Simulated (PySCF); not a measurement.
**Run report: CuPF$_{4}$, property calculation**

- system: CuPF$_{4}$ (Cu(PF3)F)
- method: PBE/def2-SVP, RKS (PySCF 2.14.0)

The geometry comes from this level: GFN2-xTB.

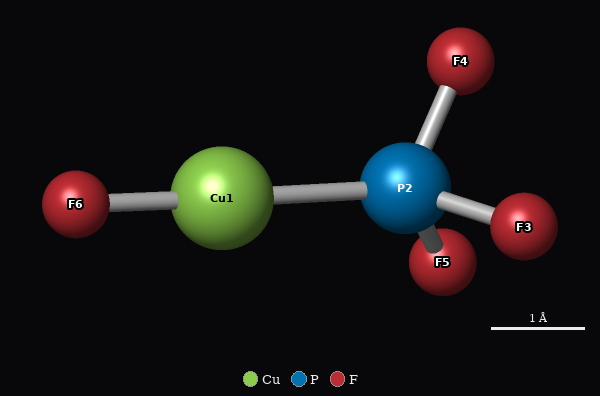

**Figure 1.** The structure (ball-and-stick view, seen at a tilt; atoms are numbered from 1 in the order of the input). Sticks mark near contacts.

### Input (input.py)
```python
import numpy
from pyscf import gto, scf, dft, lo

mol = gto.Mole()
mol.atom = '''
Cu  -0.013080   0.014250  -1.571850
P   -0.002450   0.006320   0.588560
F    0.125100   1.332360   1.443180
F    1.110130  -0.778850   1.397410
F   -1.211570  -0.574940   1.429430
F   -0.008120   0.000850  -3.286720
'''
mol.basis = 'def2-svp'
mol.max_memory = 40
mol.charge = 0
mol.verbose = 3
mol.build()

mf = dft.RKS(mol)
mf.xc = 'pbe'
mf.direct_scf_tol = 1e-13
mf.grids.level = 4
mf.max_cycle = 60
mf.conv_tol = 1e-08
mf.kernel()

energy = mf.e_tot
print(f'total energy: {energy:.8f} hartree')
mf.analyze()
quad = mf.quad_moment()
occ = mf.mo_coeff[:, mf.mo_occ > 0]
iaos = lo.vec_lowdin(lo.iao.iao(mol, occ), mf.get_ovlp())
c = iaos.T @ mf.get_ovlp() @ occ
pop_iao, q_iao = scf.hf.mulliken_pop(lo.iao.reference_mol(mol), (c * mf.mo_occ[mf.mo_occ > 0]) @ c.T, numpy.eye(c.shape[0]), verbose=0)
print('IAO charges', numpy.round(q_iao, 4))
```

Run on 1 thread of Arm Neoverse V2, 24 GiB of memory available, shared host.

Launch command:
```bash
OMP_NUM_THREADS=1 python input.py
```

### Output
```
converged SCF energy = -2379.93303064029
total energy: -2379.93303064 hartree
**** MO energy ****
MO #1   energy= -321.610890838117  occ= 2
MO #2   energy= -76.5072658500829  occ= 2
MO #3   energy= -38.3925069920086  occ= 2
MO #4   energy= -33.7022453567087  occ= 2
MO #5   energy= -33.6947901745938  occ= 2
MO #6   energy= -33.694754633395   occ= 2
MO #7   energy= -24.3253783475891  occ= 2
MO #8   energy= -24.3249769865323  occ= 2
MO #9   energy= -24.3245838423413  occ= 2
MO #10  energy= -24.1661355064722  occ= 2
MO #11  energy= -6.50347191353845  occ= 2
MO #12  energy= -4.72711321035272  occ= 2
MO #13  energy= -4.72711180706114  occ= 2
MO #14  energy= -4.72041123247404  occ= 2
MO #15  energy= -4.17519929463933  occ= 2
MO #16  energy= -2.72199253182987  occ= 2
MO #17  energy= -2.70341646154571  occ= 2
MO #18  energy= -2.70335874671977  occ= 2
MO #19  energy= -1.18844941961961  occ= 2
MO #20  energy= -1.12839801215463  occ= 2
MO #21  energy= -1.12792524449283  occ= 2
MO #22  energy= -0.939256888752071 occ= 2
MO #23  energy= -0.639540539033782 occ= 2
MO #24  energy= -0.524214865676517 occ= 2
MO #25  energy= -0.524034780789397 occ= 2
MO #26  energy= -0.506574148687558 occ= 2
MO #27  energy= -0.447013789937728 occ= 2
MO #28  energy= -0.446805186875979 occ= 2
MO #29  energy= -0.405663866612416 occ= 2
MO #30  energy= -0.405407535573624 occ= 2
MO #31  energy= -0.392275209540195 occ= 2
MO #32  energy= -0.391868234508681 occ= 2
MO #33  energy= -0.32308404099959  occ= 2
MO #34  energy= -0.308575107553635 occ= 2
MO #35  energy= -0.30852204590372  occ= 2
MO #36  energy= -0.261256529122389 occ= 2
MO #37  energy= -0.261240879891865 occ= 2
MO #38  energy= -0.236276359832832 occ= 2
MO #39  energy= -0.236217004668113 occ= 2
MO #40  energy= -0.235821307354329 occ= 2
MO #41  energy= -0.0955439635291711 occ= 0
MO #42  energy= -0.0953571158285067 occ= 0
MO #43  energy= -0.0431664884508871 occ= 0
MO #44  energy= 0.0326888372385339 occ= 0
MO #45  energy= 0.100688957893917  occ= 0
MO #46  energy= 0.101379949916769  occ= 0
MO #47  energy= 0.139094181874777  occ= 0
MO #48  energy= 0.215890293412663  occ= 0
MO #49  energy= 0.323671470839112  occ= 0
MO #50  energy= 0.43641361202516   occ= 0
MO #51  energy= 0.43713516140873   occ= 0
MO #52  energy= 0.458248889346235  occ= 0
MO #53  energy= 0.458861438649315  occ= 0
MO #54  energy= 0.478578880484448  occ= 0
MO #55  energy= 0.703520889843446  occ= 0
MO #56  energy= 0.704397458267699  occ= 0
MO #57  energy= 0.716274028754831  occ= 0
MO #58  energy= 0.948841275676883  occ= 0
MO #59  energy= 0.949055551773171  occ= 0
MO #60  energy= 0.999434451471424  occ= 0
MO #61  energy= 0.99966211597214   occ= 0
MO #62  energy= 1.02862114398308   occ= 0
MO #63  energy= 1.02878483917934   occ= 0
MO #64  energy= 1.06545028288988   occ= 0
MO #65  energy= 1.08160658414094   occ= 0
MO #66  energy= 1.08177426224271   occ= 0
MO #67  energy= 1.14201440211935   occ= 0
MO #68  energy= 1.17180401776457   occ= 0
MO #69  energy= 1.27461045343066   occ= 0
MO #70  energy= 1.2763229844736    occ= 0
MO #71  energy= 1.27852966096048   occ= 0
MO #72  energy= 1.31201015778894   occ= 0
MO #73  energy= 1.31250296341882   occ= 0
MO #74  energy= 1.50226861522823   occ= 0
MO #75  energy= 1.54642781113199   occ= 0
MO #76  energy= 1.54684104003117   occ= 0
MO #77  energy= 1.76011392570435   occ= 0
MO #78  energy= 1.84610613063183   occ= 0
MO #79  energy= 2.85068095461359   occ= 0
MO #80  energy= 2.8879500137265    occ= 0
MO #81  energy= 2.88821881034668   occ= 0
MO #82  energy= 2.89493196247825   occ= 0
MO #83  energy= 2.89630453381963   occ= 0
MO #84  energy= 2.89656538076955   occ= 0
MO #85  energy= 2.89999918318452   occ= 0
MO #86  energy= 2.9053088599153    occ= 0
MO #87  energy= 2.90572563817058   occ= 0
MO #88  energy= 3.05946431063394   occ= 0
MO #89  energy= 3.05952068983913   occ= 0
MO #90  energy= 3.06275173281485   occ= 0
MO #91  energy= 3.06275772451502   occ= 0
MO #92  energy= 3.11481754297309   occ= 0
MO #93  energy= 3.12572280352876   occ= 0
MO #94  energy= 3.12600877446311   occ= 0
MO #95  energy= 3.25049208888455   occ= 0
MO #96  energy= 3.26420645980042   occ= 0
MO #97  energy= 3.44141974269781   occ= 0
MO #98  energy= 3.44173271635291   occ= 0
MO #99  energy= 5.59531985803988   occ= 0
MO #100 energy= 5.59532329344766   occ= 0
MO #101 energy= 5.59591714016304   occ= 0
MO #102 energy= 5.59594869694751   occ= 0
MO #103 energy= 5.60574470169673   occ= 0
MO #104 energy= 5.60574473212573   occ= 0
MO #105 energy= 5.66986962597273   occ= 0
 ** Mulliken atomic charges  **
charge of    0Cu =      0.60561
charge of    1P =      1.13142
charge of    2F =     -0.37406
charge of    3F =     -0.37465
charge of    4F =     -0.37433
charge of    5F =     -0.61398
Dipole moment(X, Y, Z, Debye): -0.02663,  0.05397,  3.07509
Traceless quadrupole moment (Debye*A):

IAO charges [ 0.6917  1.3327 -0.435  -0.4354 -0.4351 -0.7189]
```

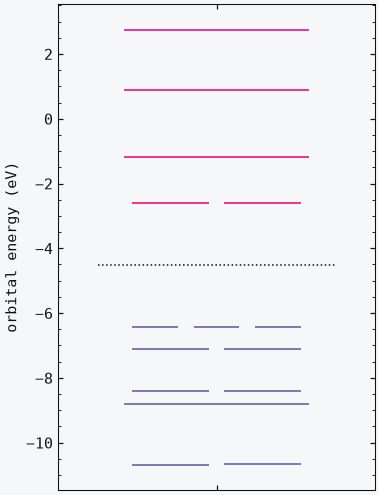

**Figure 2.** Orbital energies near the frontier; the dotted line parts filled from empty levels, and levels within 0.02 eV of each other stand side by side. Highest filled −6.42 eV, lowest empty −2.60 eV, 3.82 eV apart.

### Key numbers

```csv
quantity,value
outcome,converged
total energy,−2379.933031 hartree
basis functions,105
HOMO,−6.42 eV
LUMO,−2.60 eV
dipole moment,3.08 D
wall time,38 s
peak memory,0.13 GiB
```
